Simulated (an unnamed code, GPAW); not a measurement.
**The basis that the transmission of an Al chain with one Si atom in line needs**

Aim: T(E), conductance and thermopower of an Al chain with one Si atom in line, and what cheaper settings cost in accuracy.

Program: GPAW 26.7.0 and the unnamed code. Level of theory: unnamed-code plane waves; Landauer transmission by layers, zero bias, in the first sound run; inputs show where later runs differ. Results are calculated unless marked as measured.

## 1. The structure

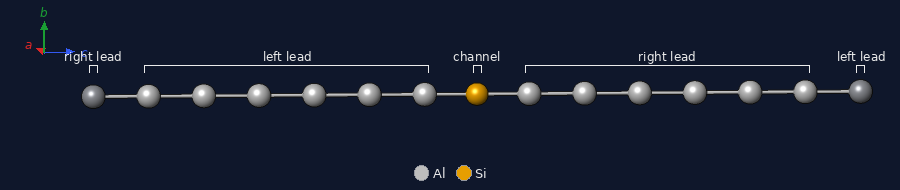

Start, viewed from the side, with the c axis across the page; aluminium light grey, silicon orange. Some periodic images of atoms are drawn too.

The cell holds 13 atoms: 12 Al and 1 Si. Cell: a = 9.000 Å, b = 9.000 Å, c = 30.948 Å, α = 90.0°, β = 90.0°, γ = 90.0°. Regions: left lead, 6 atoms (6 Al); channel, 1 atom (1 Si); right lead, 6 atoms (6 Al). Vacuum lies along a and b. The structure is stacked along c, and the current runs across the ab planes.

## 2. Plane waves, PBE

A plane-wave run comes first: its basis does not favour the atoms, so it serves as the reference for the orbital bases.

input.yaml

```yaml
crystal:
  lattice:
    - [9.0, 0.0, 0.0]
    - [0.0, 9.0, 0.0]
    - [0.0, 0.0, 30.9478]
  atoms:
    - { symbol: Al, position: [0.5, 0.5, 0.0387749695] }
    - { symbol: Al, position: [0.5, 0.5, 0.1163249084] }
    - { symbol: Al, position: [0.5, 0.5, 0.1938748473] }
    - { symbol: Al, position: [0.5, 0.5, 0.2714247863] }
    - { symbol: Al, position: [0.5, 0.5, 0.3489747252] }
    - { symbol: Al, position: [0.5, 0.5, 0.4265246641] }
    - { symbol: Si, position: [0.5, 0.5, 0.5] }
    - { symbol: Al, position: [0.5, 0.5, 0.5734753359] }
    - { symbol: Al, position: [0.5, 0.5, 0.6510252748] }
    - { symbol: Al, position: [0.5, 0.5, 0.7285752137] }
    - { symbol: Al, position: [0.5, 0.5, 0.8061251527] }
    - { symbol: Al, position: [0.5, 0.5, 0.8836750916] }
    - { symbol: Al, position: [0.5, 0.5, 0.9612250305] }
kpoints:
  mp_grid: { grid: [1, 1, 3] }
hamiltonian:
  xc: pbe
scf:
  occupations: { method: fermi_dirac, width: 0.1 }
output:
  transmission:
    leads: [[0, 1]]
    e_range: [-3, 3]
    de: 0.075
    kmesh: [1, 1]
    reduced_basis: true
  write_potential: true
  write_density: true
  volumetric_format: npy
  elf: true
```

Run with:

```sh
$ dft run input.yaml --threads 2 --pin off --max-ram 4096MiB --backend cpu --events-out ev --progress --plain --runs-dir out
```

Numbers of over 12 decimals in the logs are rounded to 6 here.

Log:

```text
Engine: dft, aarch64-unknown-linux-gnu
Pseudopotentials: kind: paw
Pseudopotential: Al, paw, valence charge 3, recommended cutoff 420 eV (normal), Al.paw
Pseudopotential: Si, paw, valence charge 4, recommended cutoff 420 eV (normal), Si.paw
Functional definition: PBE
  parameter kappa = 0.804
  parameter beta = 0.066725
  exchange = pbe_x(kappa = kappa, mu = beta*pi^2/3)
  correlation = pbe_c(beta = beta)
Crystal: 13 atoms, lattice volume = 2506.772 Å³
Basis set: ecut = 420 eV, 48899 PW (Γ)
Bands: 33, of which v1, the nominal top of the filled ones, is band 20 counted from 1 (19 counted from 0)
Symmetry: 16 space group operations
Space group: P4/mmm (ITA 123), of the structure as read, at distance tolerance 1.4e-4 Å
k-points: 2 of 3
Non-local potential: Al, projectors of the file, l = 0: 2, l = 1: 2, l = 2: 1
Non-local potential: Si, projectors of the file, l = 0: 2, l = 1: 2, l = 2: 2
PAW form: soft (Blöchl's): semilocal exchange-correlation on the pseudo side does not see the compensation charge
PAW one-centre angular grid: Al, 110 points (default); XC on 64 Gauss nodes
PAW one-centre angular grid: Si, 110 points (default); XC on 64 Gauss nodes
Initial density: superposition of atomic densities (neutral atoms: chi_scale 0, normalization atom), corrected by the library's trained network
Initial wavefunctions: pseudopotential atomic-orbital guess
Functional: x = pbe(κ = 0.804, μ = 0.219515), c = pbe(β = 0.066725)
SCF iter   1: F=—  HF=-7061.564773 eV  |F-HF|=—  |Δ(HF+E_count)|=         —  Δρ=2.30e-3  dr2=7.95e-1  ethr=1.77e-3  ⟨swp⟩=7.0  Hψ=367  notcnv=0
preconditioner: auto → LDOS  [metal: Δε(μ)=0.108 eV  Ē_g=3.971 eV  σ=0.100 eV  W_gap=0.26  n_scr=92 (ndim 8)  ℏωp=4.6 eV  f_vac=0.613  D(μ)=16.94/eV (n_scr^D=66)  β→1.0]
SCF iter   2: F=—  HF=-7061.527066 eV  |F-HF|=—  |Δ(HF+E_count)|=   3.77e-2  Δρ=1.11e-3  dr2=1.98e-1  ethr=1.77e-3  ⟨swp⟩=1.5  Hψ=83  notcnv=0
SCF iter   3: F=—  HF=-7061.514390 eV  |F-HF|=—  |Δ(HF+E_count)|=   1.27e-2  Δρ=3.41e-4  dr2=1.81e-2  ethr=4.95e-4  ⟨swp⟩=2.0  Hψ=70  notcnv=0
SCF iter   4: F=—  HF=-7061.513637 eV  |F-HF|=—  |Δ(HF+E_count)|=   7.52e-4  Δρ=9.66e-5  dr2=6.23e-4  ethr=4.53e-5  ⟨swp⟩=1.0  Hψ=82  notcnv=0
SCF iter   5: F=—  HF=-7061.513741 eV  |F-HF|=—  |Δ(HF+E_count)|=   1.03e-4  Δρ=2.58e-5  dr2=5.75e-5  ethr=1.56e-6  ⟨swp⟩=2.0  Hψ=106  notcnv=0
SCF iter   6: F=—  HF=-7061.513823 eV  |F-HF|=—  |Δ(HF+E_count)|=   8.26e-5  Δρ=1.01e-5  dr2=1.13e-5  ethr=1.44e-7  ⟨swp⟩=2.5  Hψ=119  notcnv=0
SCF iter   7: F=—  HF=-7061.513823 eV  |F-HF|=—  |Δ(HF+E_count)|=   1.64e-7  Δρ=3.68e-6  dr2=1.20e-6  ethr=2.84e-8  ⟨swp⟩=3.0  Hψ=103  notcnv=0
SCF iter   8: F=—  HF=-7061.513823 eV  |F-HF|=—  |Δ(HF+E_count)|=   7.21e-8  Δρ=1.26e-6  dr2=2.32e-7  ethr=3.00e-9  ⟨swp⟩=2.5  Hψ=112  notcnv=0
SCF iter   9: F=-7061.513823 eV  HF=-7061.513823 eV  |F-HF|=1.13e-8  |Δ(HF+E_count)|=   1.37e-8  Δρ=3.44e-7  dr2=1.65e-8  ethr=2.50e-10  ⟨swp⟩=6.0  Hψ=180  notcnv=0
SCF 1 converged in 9 iterations: F = -7061.513823 eV  dr2 = 1.65e-8
  greatest PAW one-centre occupation: 0.655 electrons in one spin orbital (limit 2), on the Si atom at site 6 (counted from 0), in its partial waves of l = 0
transmission: 4 of 40 steps passed
transmission: 8 of 40 steps passed
[...]
transmission: 40 of 40 steps passed
WARN: The output density's exchange-correlation potential varies sharply where the density is thin. Do not read a vacuum level from v_tot or v_xc, or from such a field of the output density. On a cell that repeats whose density bears no net charge and no dipole along the vacuum's axis use v_es (v_loc + v_h of the components); under efield.dipole_correction with no amplitude use v_es + v_field, which holds any externa [...]
SCF converged after 9 iterations
Free energy (F): -7061.513823 eV
Harris-Foulkes:  -7061.513823 eV  (|F-HF|=1.13e-8)
Internal energy: -7060.958220 eV  (E = F + TS)
E sigma→0 (E₀):  -7061.236022 eV
Entropy (-TS):   -0.555604 eV (-42.739 meV/atom)
Fermi energy:    -3.152511 eV
--- Per-component energies (eV) ---
  E_band       = -251.746218
  E_kinetic    = 267.627514
  E_local      = -1318.199212  (includes V_loc(G=0)·N_el)
  E_nonlocal   = 160.587795
  E_hartree    = 514.644801
  E_xc         = -494.783850
  E_vxc        = -343.315487  (∫ρ·V_xc dr)
  E_paw        = -6122.094994  (= ΣΔE_a)
  E_vpaw       = -47.735444  (= ΣTr[D̂ρ^β])
  E_aug_tail   = -0.000018  (compensation charges beyond the density's cutoff)
  E_ewald      = -68.740257
  E_smearing   = -0.555604  (= −TS)
  E_closure    = -0.000000  (closes the sum)
  Σ components = -7061.513823   (vs F -7061.513823, Δ=0.00e0)
--- Band table (eV) ---
  k-point 0: bands = [... 16 lower, -3.4936, -3.4258, -3.4258, -3.0825, -3.0825, -2.9973, -2.9973, -2.3804, ... 9 higher]
  k-point 1: bands = [... 16 lower, -3.5210, -3.3589, -3.3589, -3.2092, -3.2092, -2.8412, -2.8412, -2.5758, ... 9 higher]
--- Transmission ---
  basis      : 717 plane waves across, 40 finite elements along
  points     : 1, standing for a mesh of 1 x 1
  energies   : 81 from -3.000000 to 3.000000 eV about the Fermi level, 0.075000 eV apart; the leads are filled to 0.000000 eV, and channels, transmission and decay are at -0.000000 eV
  crystal 0  : Al1, at the sites [0, 1], period 2.4000 Å, over 28.80 Å; its Hamiltonian steps by up to 14.0 meV
    offset         : up to 0.0000 Å between an atom of the period and one for which it stands
    channels       : 2.000000e0 a spin
    conductance    : none, the energies end too early or step too widely for 300 K: set another output.transmission.e_range or a lower de, or, where they end at an eighth of basis.ecutwfc, a higher one
  junction   : crystal 0 to crystal 0, 0.70 to 29.25 Å
    transmission   : 1.606656e0 a spin
    conductance    : none, the energies end too early or step too widely for 300 K: set another output.transmission.e_range or a lower de, or, where they end at an eighth of basis.ecutwfc, a higher one
```

Elapsed: 17 min, on 2 threads of Arm Neoverse V2, shared host; peak memory 3.5 GiB.

This step gave:

```
free energy                                             : -7061.5138 eV
smearing term TS                                        : 0.5556 eV
symmetry operations                                     : 16
lead level                                              : 0 eV from the Fermi level
transmission at the Fermi level (one spin)              : 1.607
open channels of the lead at the Fermi level (one spin) : 2
step of the potential along the lead                    : 14 meV
offset of the lead                                      : 0 Å
```

One spin. Table of transmission, zone mean by energy, zero at the Fermi level:

| energy (eV) | transmission, zone mean |
| --- | --- |
| -3.0000 | 0.988 |
| -2.7750 | 0.971 |
| -2.4750 | 0.934 |
| -2.2500 | 0.896 |
| -2.0250 | 0.841 |
| -1.7250 | 0.709 |
| -1.5000 | 0.506 |
| -1.2750 | 0.0391 |
| -0.9750 | 0 |
| -0.7500 | 0 |
| -0.5250 | 0 |
| -0.2250 | 1.27 |
| 0.0000 | 1.61 |
| 0.2250 | 1.54 |
| 0.5250 | 1.45 |
| 0.7500 | 1.48 |
| 0.9750 | 2.29 |
| 1.2750 | 2.59 |
| 1.5000 | 2.66 |
| 1.7250 | 2.71 |
| 2.0250 | 2.76 |
| 2.2500 | 2.80 |
| 2.4750 | 2.82 |
| 2.7750 | 2.85 |
| 3.0000 | 2.87 |

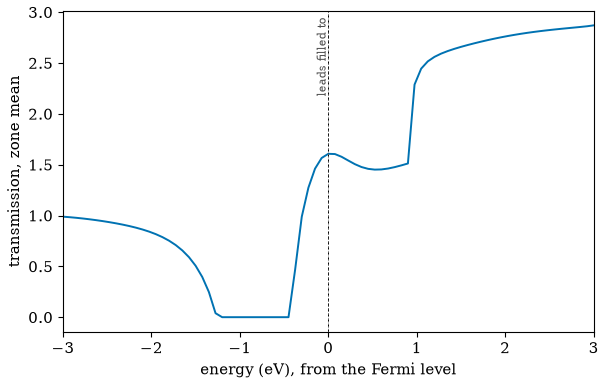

Transmission, zone mean against energy.

One spin. The open channels, zone mean by energy, zero at the Fermi level:

| energy (eV) | open channels, zone mean |
| --- | --- |
| -3.0000 | 1 |
| -2.7750 | 1 |
| -2.4750 | 1 |
| -2.2500 | 1 |
| -2.0250 | 1 |
| -1.7250 | 1 |
| -1.5000 | 1 |
| -1.2750 | 1 |
| -0.9750 | 0 |
| -0.7500 | 0 |
| -0.5250 | 0 |
| -0.2250 | 2 |
| 0.0000 | 2 |
| 0.2250 | 2 |
| 0.5250 | 2 |
| 0.7500 | 2 |
| 0.9750 | 3 |
| 1.2750 | 3 |
| 1.5000 | 3 |
| 1.7250 | 3 |
| 2.0250 | 3 |
| 2.2500 | 3 |
| 2.4750 | 3 |
| 2.7750 | 3 |
| 3.0000 | 3 |

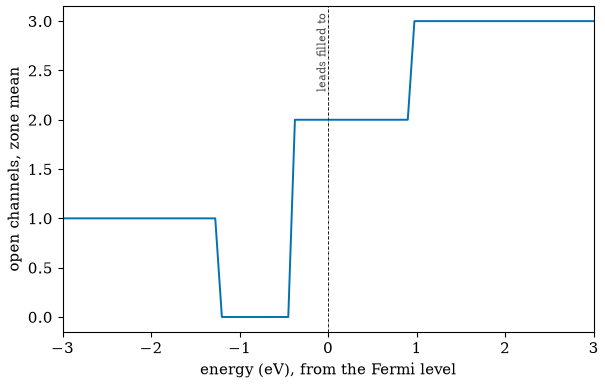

Open channels, zone mean against energy.

Crystal 0, spin -, k parallel (0, 0); distinct values, listed up to 1.5 1/Å. Im kz of the slowest decaying states against energy, zero at the Fermi level:

| energy (eV) | decay 1 (Å⁻¹) | decay 2 (Å⁻¹) | decay 3 (Å⁻¹) | decay 4 (Å⁻¹) |
| --- | --- | --- | --- | --- |
| -3.000 | 0.855 | 1.26 | 1.36 | 1.43 |
| -2.475 | 0.763 | 1.20 | 1.31 | 1.38 |
| -2.025 | 0.675 | 1.15 | 1.26 | 1.34 |
| -1.500 | 0.555 | 1.09 | 1.21 | 1.28 |
| -0.975 | 0.0844 | 0.401 | 1.03 | 1.15 |
| -0.525 | 0.116 | 0.185 | 0.969 | 1.10 |
| 0.000 | 0.118 | 0.895 | 1.03 | 1.12 |
| 0.525 | 0.0896 | 0.814 | 0.964 | 1.06 |
| 0.975 | 0.738 | 0.900 | 0.998 | 1.08 |
| 1.500 | 0.637 | 0.820 | 0.926 | 1.02 |
| 2.025 | 0.516 | 0.731 | 0.848 | 0.947 |
| 2.475 | 0.383 | 0.645 | 0.775 | 0.882 |
| 3.000 | 0.0732 | 0.527 | 0.680 | 0.799 |

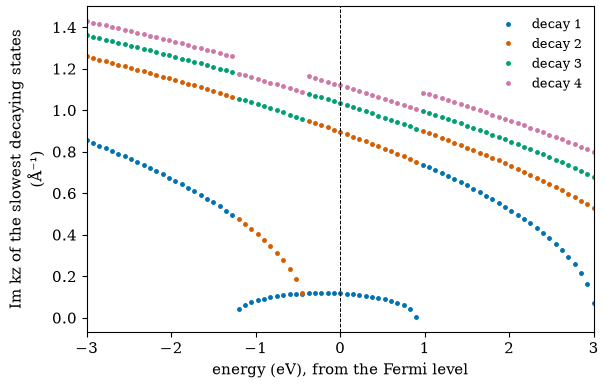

Im kz of the slowest decaying states against energy.

Crystal 0, spin -, k parallel (0, 0). Re kz of states that move upwards against energy, zero at the Fermi level:

| energy (eV) | channel 1 (Å⁻¹) | channel 2 (Å⁻¹) | channel 3 (Å⁻¹) |
| --- | --- | --- | --- |
| -3.000 | 0.982 | - | - |
| -2.475 | 1.06 | - | - |
| -2.025 | 1.13 | - | - |
| -1.500 | 1.22 | - | - |
| -0.975 | - | - | - |
| -0.525 | - | - | - |
| 0.000 | 0.337 | 0.337 | - |
| 0.525 | 0.511 | 0.511 | - |
| 0.975 | -1.26 | 0.623 | 0.623 |
| 1.500 | -1.17 | 0.732 | 0.732 |
| 2.025 | -1.11 | 0.827 | 0.827 |
| 2.475 | -1.05 | 0.901 | 0.901 |
| 3.000 | -0.997 | 0.980 | 0.980 |

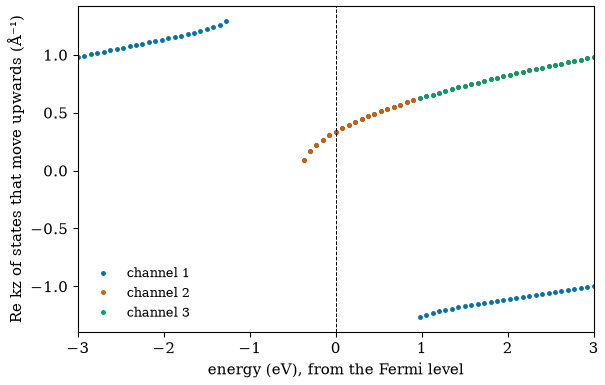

Re kz of states that move upwards against energy.

The electrostatic potential energy of an electron (with the applied field's), less the Fermi level, planar mean oscillates, so the rows of the table below give means over windows of 2.44 Å about each position, cut where the curve ends. Its maxima inside the range that stand out by 2 % of the span (Å: eV): 2.4: 3.83, 4.9: 3.83, 7.2: 3.86, 9.6: 3.85, 12.0: 3.85, 14.5: 4.20, 16.5: 4.20, 18.9: 3.85, 21.3: 3.85, 23.8: 3.86, 26.1: 3.83, 28.5: 3.83. Its minima: 1.1: 3.04, 3.6: 3.03, 6.0: 3.05, 8.5: 3.06, 10.9: 3.02, 13.0: 3.17, 15.5: 2.92, 17.9: 3.17, 20.1: 3.02, 22.5: 3.06, 24.9: 3.05, 27.4: 3.03, 29.8: 3.04.

The electrostatic potential energy of an electron (with the applied field's), less the Fermi level, planar mean by z; means over each step:

| z (Å) | electrostatic potential energy of an electron (with the applied field's), less the Fermi level, planar mean (eV) |
| --- | --- |
| 1.22 | 3.39 |
| 3.66 | 3.38 |
| 6.10 | 3.40 |
| 8.54 | 3.41 |
| 10.98 | 3.38 |
| 13.42 | 3.58 |
| 15.86 | 3.63 |
| 18.30 | 3.47 |
| 20.74 | 3.38 |
| 23.18 | 3.40 |
| 25.62 | 3.38 |
| 28.06 | 3.37 |
| 30.50 | 3.25 |

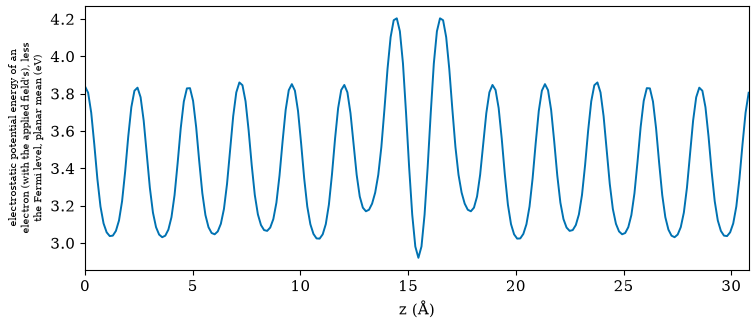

Electrostatic potential energy of an electron (with the applied field's), less the Fermi level, planar mean, plotted against z.

The valence density, planar mean oscillates, so the rows of the table below give means over windows of 2.44 Å about each position, cut where the curve ends. Its maxima inside the range that stand out by 2 % of the span (Å: e/Å³): 2.4: 0.0176, 4.9: 0.0176, 7.3: 0.0177, 9.7: 0.0177, 12.2: 0.0172, 14.9: 0.0246, 16.0: 0.0246, 18.8: 0.0172, 21.2: 0.0177, 23.6: 0.0177, 26.1: 0.0176, 28.5: 0.0176. Its minima: 1.1: 0.0126, 3.6: 0.0126, 6.0: 0.0126, 8.5: 0.0127, 10.9: 0.0124, 13.2: 0.0120, 15.5: 0.0224, 17.8: 0.0120, 20.1: 0.0124, 22.5: 0.0127, 24.9: 0.0126, 27.4: 0.0126, 29.8: 0.0126.

Table of valence density, planar mean by z; means over each step:

| z (Å) | valence density, planar mean (e/Å³) |
| --- | --- |
| 1.22 | 0.0155 |
| 3.66 | 0.0154 |
| 6.10 | 0.0155 |
| 8.54 | 0.0155 |
| 10.98 | 0.0152 |
| 13.42 | 0.0160 |
| 15.86 | 0.0225 |
| 18.30 | 0.0150 |
| 20.74 | 0.0154 |
| 23.18 | 0.0155 |
| 25.62 | 0.0154 |
| 28.06 | 0.0154 |
| 30.50 | 0.0146 |

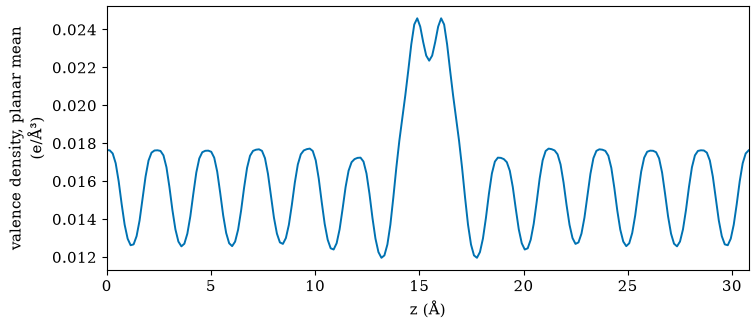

Valence density, planar mean, plotted against z.

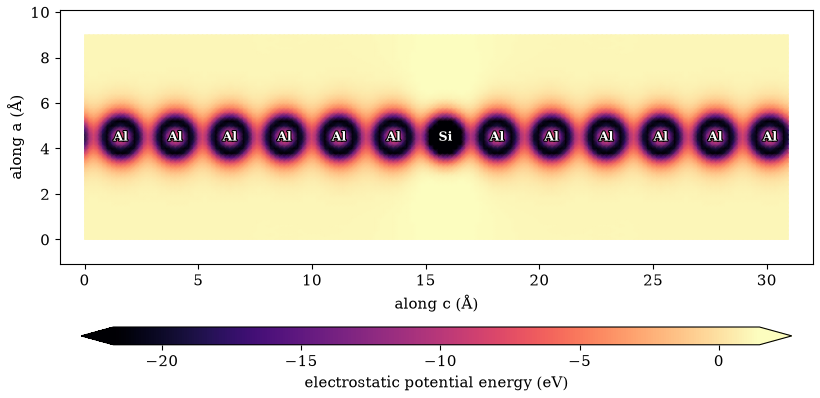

Electrostatic potential energy in the ca plane at fractional y = 0.500, with atoms of Al and Si within 0.2 Å of it. With pseudopotentials it is smooth inside the atoms' cores, unlike the true potential.

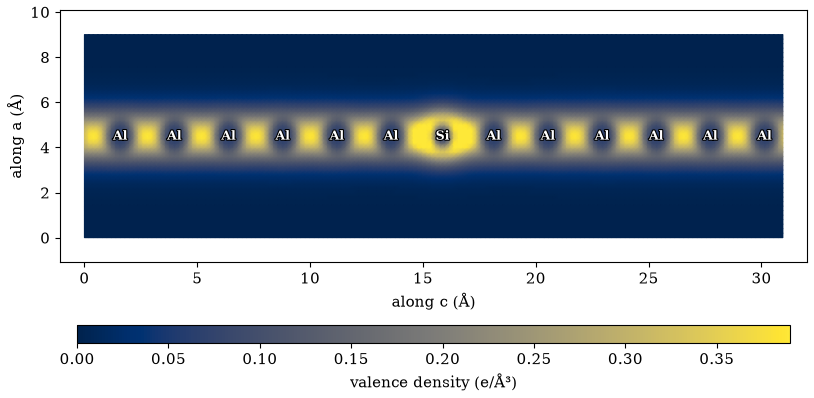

Valence density in the ca plane at fractional y = 0.500, with atoms of Al and Si within 0.2 Å of it. It is the smooth field of the valence electrons, not physical close to the nuclei.

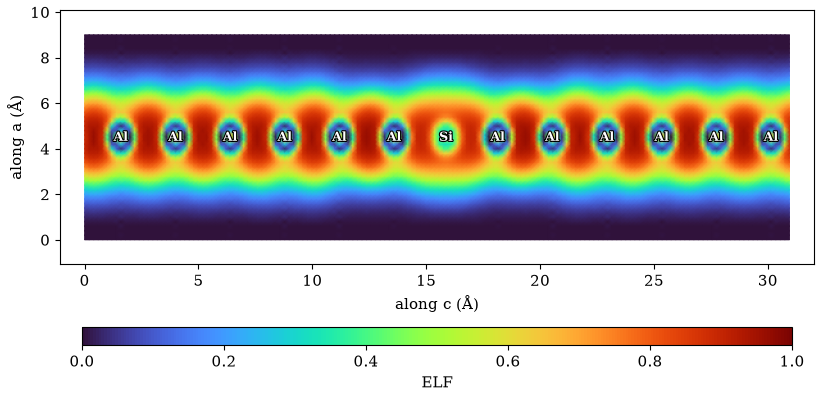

ELF in the ca plane at fractional y = 0.500, with atoms of Al and Si within 0.2 Å of it. It is the smooth field of the valence electrons, not physical close to the nuclei.

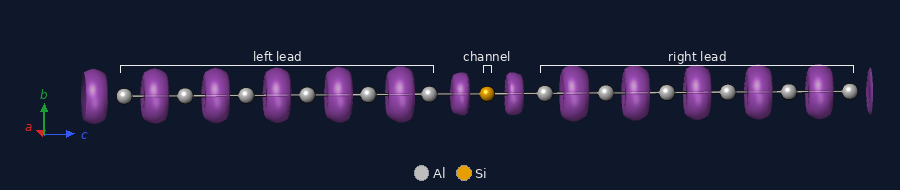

Surface of ELF = 0.85.

T at the Fermi level is 1.61 of 2 open channels a spin.

(Continued in part 2 of 3.)

[Logs are printed without paths, hosts, clocks, repeated set-up lines and the standing remarks that a program may print on its own settings, such as how far it seeks lower states.]

[Hosts, paths, dates, database ids (printed as entryN), source tags and the programs' standing remarks are cut or masked in the printed files.]
